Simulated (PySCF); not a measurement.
# PH3: NMR shifts at several levels of theory

Aim: compute the NMR shifts of PH3 (`P`) at several levels, and see how far they spread and what each costs.

Programs: PySCF 2.14.0, with density-fitted response routines of our own. Each step states its level of theory. These are calculated values for one molecule in the gas phase, unless marked as measured. Atoms count from 0, in the outputs and in this text.

## Step 1: The starting structure

4 atoms, charge 0, multiplicity 1; geometry from: GFN2-xTB.

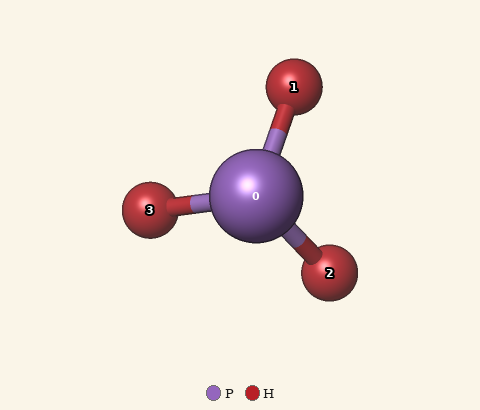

The starting geometry (phosphorus purple, hydrogen red), atoms numbered.

## Step 2: Shielding tensors: PW91/def2-TZVP

What the job is given:

```
{"job": {"kind": "nmr", "xc": "PW91", "basis": "def2-TZVP", "pop": false}, "charge": 0, "multiplicity": 1}
P     -0.001477     0.003466     0.570380
H     -0.558658     1.008622    -0.205648
H      1.158342    -0.016325    -0.189555
H     -0.587973    -0.990990    -0.198030
```

Level: GIAO PW91/def2-TZVP NMR shielding, non-relativistic, gas phase.

The run is started by

```bash
$ OMP_NUM_THREADS=1 python probes_run.py task.json out
```

One launch serves the whole session: the jobs run in the order shown.

The log of the run:

```text
coarse grid: 3488 points
cycle   1  E = -343.1281066923  dE = -1.169e-01  |g| = 1.438e-01  |ddm| = 1.202e+00
cycle   2  E = -343.1300007282  dE = -1.894e-03  |g| = 1.178e-01  |ddm| = 3.437e-01
cycle   3  E = -343.1346995362  dE = -4.699e-03  |g| = 3.277e-02  |ddm| = 1.784e-01
cycle   4  E = -343.1348458843  dE = -1.463e-04  |g| = 4.609e-03  |ddm| = 2.421e-02
cycle   5  E = -343.1348534580  dE = -7.574e-06  |g| = 1.056e-03  |ddm| = 5.049e-03
final grid: 28048 points
cycle   6  E = -343.1327096020  dE = -5.454e-06  |g| = 3.122e-03  |ddm| = 8.629e-03
cycle   7  E = -343.1327097515  dE = -1.495e-07  |g| = 2.257e-03  |ddm| = 3.551e-03
cycle   8  E = -343.1327104447  dE = -6.932e-07  |g| = 3.042e-04  |ddm| = 2.124e-03
cycle   9  E = -343.1327104765  dE = -3.183e-08  |g| = 4.408e-05  |ddm| = 3.755e-04
cycle  10  E = -343.1327104772  dE = -6.956e-10  |g| = 2.194e-06  |ddm| = 3.604e-05
converged SCF energy = -343.1327104772

GIAO shielding tensors (ppm)
atom      isotropic    diamagn.    paramagn.     s11        s22        s33       span
  0 P      584.798     968.156    -383.358    532.270    611.040    611.083     78.813
  1 H       30.476      30.106       0.370     26.258     27.407     37.762     11.504
  2 H       30.476      30.104       0.371     26.258     27.406     37.762     11.504
  3 H       30.474      30.103       0.371     26.256     27.405     37.759     11.503
```

Run time: 0.9 s. Hardware: 1 thread, shared host.

Shifts follow as δ = σ(reference) − σ, with reference shieldings (ppm) from runs at the same level and on the same kind of geometry: ¹H TMS 31.90, ³¹P PH3 584.8. The references are single molecules in the gas phase, so shifts against H2O, NH3, PH3, H3PO4 or CFCl3 are not on the usual liquid scales and can be off by tens of ppm. This molecule is itself the reference for ³¹P, where its shift is zero by definition. Atoms listed in one row are averaged.

| atoms | environment | σ (ppm) | δ (ppm) |
| --- | --- | --- | --- |
| H1, H2, H3 | hydrogen on a phosphorus | 30.48 | 1.42 |
| P0 | phosphorus bonded to 3 H | 584.8 | 0.0 |

## Step 3: Shielding tensors: HF/cc-pVDZ

What the job is given:

```
{"job": {"kind": "nmr", "xc": "HF", "basis": "cc-pVDZ", "pop": false}, "charge": 0, "multiplicity": 1}
P     -0.001477     0.003466     0.570380
H     -0.558658     1.008622    -0.205648
H      1.158342    -0.016325    -0.189555
H     -0.587973    -0.990990    -0.198030
```

Level: GIAO HF/cc-pVDZ NMR shielding, non-relativistic, gas phase.

The log of the run:

```text
final grid: 28048 points
cycle   1  E = -342.4549889388  dE = -1.976e-01  |g| = 1.501e-01  |ddm| = 2.676e+00
cycle   2  E = -342.4671869391  dE = -1.220e-02  |g| = 4.281e-02  |ddm| = 3.696e-01
cycle   3  E = -342.4683554757  dE = -1.169e-03  |g| = 1.157e-02  |ddm| = 9.774e-02
cycle   4  E = -342.4684701340  dE = -1.147e-04  |g| = 1.853e-03  |ddm| = 3.593e-02
cycle   5  E = -342.4684730150  dE = -2.881e-06  |g| = 2.594e-04  |ddm| = 8.792e-03
cycle   6  E = -342.4684730620  dE = -4.702e-08  |g| = 6.302e-05  |ddm| = 1.079e-03
cycle   7  E = -342.4684730652  dE = -3.134e-09  |g| = 1.014e-05  |ddm| = 3.413e-04
cycle   8  E = -342.4684730653  dE = -9.931e-11  |g| = 1.408e-06  |ddm| = 6.549e-05
converged SCF energy = -342.4684730653

GIAO shielding tensors (ppm)
atom      isotropic    diamagn.    paramagn.     s11        s22        s33       span
  0 P      662.630     964.893    -302.263    628.479    679.686    679.724     51.245
  1 H       30.762      30.843      -0.081     26.292     27.421     38.574     12.282
  2 H       30.762      30.841      -0.080     26.291     27.421     38.573     12.282
  3 H       30.760      30.841      -0.081     26.290     27.419     38.570     12.281
```

It took 0.1 s on 1 thread, shared host.

This run: δ P0 0.0, H1 1.48 ppm (means over like atoms).

## Step 4: NMR shieldings: LDA/cc-pVDZ

What the job is given:

```
{"job": {"kind": "nmr", "xc": "LDA", "basis": "cc-pVDZ", "pop": false}, "charge": 0, "multiplicity": 1}
P     -0.001477     0.003466     0.570380
H     -0.558658     1.008622    -0.205648
H      1.158342    -0.016325    -0.189555
H     -0.587973    -0.990990    -0.198030
```

With the program's defaults for keys left out, this is: GIAO LDA/cc-pVDZ NMR shielding, non-relativistic, gas phase.

The log of the run:

```text
coarse grid: 3488 points
cycle   1  E = -341.8228546045  dE = -9.583e-02  |g| = 1.344e-01  |ddm| = 3.207e+00
cycle   2  E = -341.8232646019  dE = -4.100e-04  |g| = 1.394e-01  |ddm| = 9.923e-01
cycle   3  E = -341.8301859321  dE = -6.921e-03  |g| = 1.292e-02  |ddm| = 4.669e-01
cycle   4  E = -341.8302359580  dE = -5.003e-05  |g| = 4.726e-03  |ddm| = 3.600e-02
cycle   5  E = -341.8302453844  dE = -9.426e-06  |g| = 1.038e-04  |ddm| = 8.318e-03
final grid: 28048 points
cycle   6  E = -341.8319640187  dE = -4.685e-07  |g| = 3.107e-04  |ddm| = 6.045e-03
cycle   7  E = -341.8319640085  dE =  1.018e-08  |g| = 3.480e-04  |ddm| = 1.798e-03
cycle   8  E = -341.8319640524  dE = -4.387e-08  |g| = 1.702e-05  |ddm| = 1.023e-03
cycle   9  E = -341.8319640525  dE = -1.097e-10  |g| = 3.445e-06  |ddm| = 3.790e-05
converged SCF energy = -341.8319640525

GIAO shielding tensors (ppm)
atom      isotropic    diamagn.    paramagn.     s11        s22        s33       span
  0 P      661.789     966.557    -304.768    610.677    687.326    687.365     76.688
  1 H       30.179      29.625       0.555     25.600     26.737     38.202     12.602
  2 H       30.179      29.623       0.556     25.599     26.736     38.201     12.602
  3 H       30.177      29.622       0.555     25.598     26.735     38.198     12.601
```

It took 0.3 s on 1 thread, shared host.

This run: δ P0 0.0, H1 1.08 ppm (means over like atoms).

## Step 5: Shielding tensors: PBE/cc-pVDZ

What the job is given:

```
{"job": {"kind": "nmr", "xc": "PBE", "basis": "cc-pVDZ", "pop": false}, "charge": 0, "multiplicity": 1}
P     -0.001477     0.003466     0.570380
H     -0.558658     1.008622    -0.205648
H      1.158342    -0.016325    -0.189555
H     -0.587973    -0.990990    -0.198030
```

Method: GIAO PBE/cc-pVDZ NMR shielding, non-relativistic, gas phase.

The log of the run:

```text
coarse grid: 3488 points
cycle   1  E = -342.9524709190  dE = -1.010e-01  |g| = 1.121e-01  |ddm| = 3.246e+00
cycle   2  E = -342.9539844665  dE = -1.514e-03  |g| = 1.036e-01  |ddm| = 8.555e-01
cycle   3  E = -342.9578232573  dE = -3.839e-03  |g| = 1.294e-02  |ddm| = 3.712e-01
cycle   4  E = -342.9578750132  dE = -5.176e-05  |g| = 4.475e-03  |ddm| = 3.824e-02
cycle   5  E = -342.9578834856  dE = -8.472e-06  |g| = 1.060e-04  |ddm| = 8.192e-03
final grid: 28048 points
cycle   6  E = -342.9640557845  dE = -2.452e-06  |g| = 1.542e-03  |ddm| = 2.520e-02
cycle   7  E = -342.9640555924  dE =  1.921e-07  |g| = 1.715e-03  |ddm| = 1.074e-02
cycle   8  E = -342.9640566365  dE = -1.044e-06  |g| = 7.869e-05  |ddm| = 5.284e-03
cycle   9  E = -342.9640566391  dE = -2.678e-09  |g| = 7.889e-06  |ddm| = 1.958e-04
cycle  10  E = -342.9640566392  dE = -2.473e-11  |g| = 5.811e-07  |ddm| = 2.192e-05
converged SCF energy = -342.9640566392

GIAO shielding tensors (ppm)
atom      isotropic    diamagn.    paramagn.     s11        s22        s33       span
  0 P      647.721     966.132    -318.410    601.319    670.903    670.942     69.623
  1 H       30.528      30.175       0.353     26.080     27.283     38.221     12.141
  2 H       30.528      30.173       0.354     26.080     27.283     38.220     12.141
  3 H       30.526      30.173       0.353     26.078     27.281     38.218     12.140
```

Wall time 0.5 s (1 thread, shared host).

This run: δ P0 0.0, H1 1.11 ppm (means over like atoms).

## Step 6: NMR shieldings: BLYP/cc-pVDZ

What the job is given:

```
{"job": {"kind": "nmr", "xc": "BLYP", "basis": "cc-pVDZ", "pop": false}, "charge": 0, "multiplicity": 1}
P     -0.001477     0.003466     0.570380
H     -0.558658     1.008622    -0.205648
H      1.158342    -0.016325    -0.189555
H     -0.587973    -0.990990    -0.198030
```

With the program's defaults for keys left out, this is: GIAO BLYP/cc-pVDZ NMR shielding, non-relativistic, gas phase.

The log of the run:

```text
coarse grid: 3488 points
cycle   1  E = -343.1104171475  dE = -1.003e-01  |g| = 1.141e-01  |ddm| = 3.335e+00
cycle   2  E = -343.1120994640  dE = -1.682e-03  |g| = 1.041e-01  |ddm| = 9.338e-01
cycle   3  E = -343.1160178743  dE = -3.918e-03  |g| = 1.370e-02  |ddm| = 3.949e-01
cycle   4  E = -343.1160747466  dE = -5.687e-05  |g| = 4.789e-03  |ddm| = 4.191e-02
cycle   5  E = -343.1160844491  dE = -9.703e-06  |g| = 1.355e-04  |ddm| = 9.476e-03
final grid: 28048 points
cycle   6  E = -343.1199899945  dE = -5.493e-07  |g| = 1.095e-03  |ddm| = 7.851e-03
cycle   7  E = -343.1199898884  dE =  1.062e-07  |g| = 1.195e-03  |ddm| = 7.086e-03
cycle   8  E = -343.1199903954  dE = -5.070e-07  |g| = 6.016e-05  |ddm| = 3.805e-03
cycle   9  E = -343.1199903969  dE = -1.479e-09  |g| = 7.069e-06  |ddm| = 1.149e-04
cycle  10  E = -343.1199903969  dE = -2.041e-11  |g| = 3.719e-07  |ddm| = 2.780e-05
converged SCF energy = -343.1199903969

GIAO shielding tensors (ppm)
atom      isotropic    diamagn.    paramagn.     s11        s22        s33       span
  0 P      637.467     965.388    -327.921    595.256    658.552    658.592     63.336
  1 H       30.715      30.455       0.259     26.379     27.612     38.153     11.774
  2 H       30.714      30.454       0.261     26.379     27.612     38.152     11.774
  3 H       30.712      30.453       0.260     26.377     27.611     38.150     11.773
```

Run time: 0.5 s. Hardware: 1 thread, shared host.

Key values: δ P0 0.0, H1 1.06 ppm (means over like atoms).

## Step 7: Nuclear shieldings: BP86/cc-pVDZ

What the job is given:

```
{"job": {"kind": "nmr", "xc": "BP86", "basis": "cc-pVDZ", "pop": false}, "charge": 0, "multiplicity": 1}
P     -0.001477     0.003466     0.570380
H     -0.558658     1.008622    -0.205648
H      1.158342    -0.016325    -0.189555
H     -0.587973    -0.990990    -0.198030
```

Method: GIAO BP86/cc-pVDZ NMR shielding, non-relativistic, gas phase.

The log of the run:

```text
coarse grid: 3488 points
cycle   1  E = -343.1590974590  dE = -1.003e-01  |g| = 1.107e-01  |ddm| = 3.253e+00
cycle   2  E = -343.1606490800  dE = -1.552e-03  |g| = 1.008e-01  |ddm| = 8.384e-01
cycle   3  E = -343.1642453023  dE = -3.596e-03  |g| = 1.279e-02  |ddm| = 3.622e-01
cycle   4  E = -343.1642954690  dE = -5.017e-05  |g| = 4.500e-03  |ddm| = 3.664e-02
cycle   5  E = -343.1643040182  dE = -8.549e-06  |g| = 1.230e-04  |ddm| = 8.360e-03
final grid: 28048 points
cycle   6  E = -343.1708076280  dE = -1.574e-06  |g| = 1.083e-03  |ddm| = 1.744e-02
cycle   7  E = -343.1708075663  dE =  6.173e-08  |g| = 1.160e-03  |ddm| = 7.596e-03
cycle   8  E = -343.1708080359  dE = -4.696e-07  |g| = 6.926e-05  |ddm| = 3.693e-03
cycle   9  E = -343.1708080380  dE = -2.106e-09  |g| = 6.252e-06  |ddm| = 1.611e-04
cycle  10  E = -343.1708080380  dE = -1.467e-11  |g| = 4.057e-07  |ddm| = 1.609e-05
converged SCF energy = -343.1708080380

GIAO shielding tensors (ppm)
atom      isotropic    diamagn.    paramagn.     s11        s22        s33       span
  0 P      645.869     966.102    -320.232    599.897    668.836    668.875     68.978
  1 H       30.580      30.271       0.309     26.154     27.367     38.218     12.064
  2 H       30.579      30.269       0.311     26.154     27.366     38.218     12.064
  3 H       30.577      30.268       0.309     26.152     27.365     38.215     12.063
```

Wall time 0.5 s (1 thread, shared host).

This run: δ P0 0.0, H1 1.12 ppm (means over like atoms).

(Part 1 of 2 ends here.)
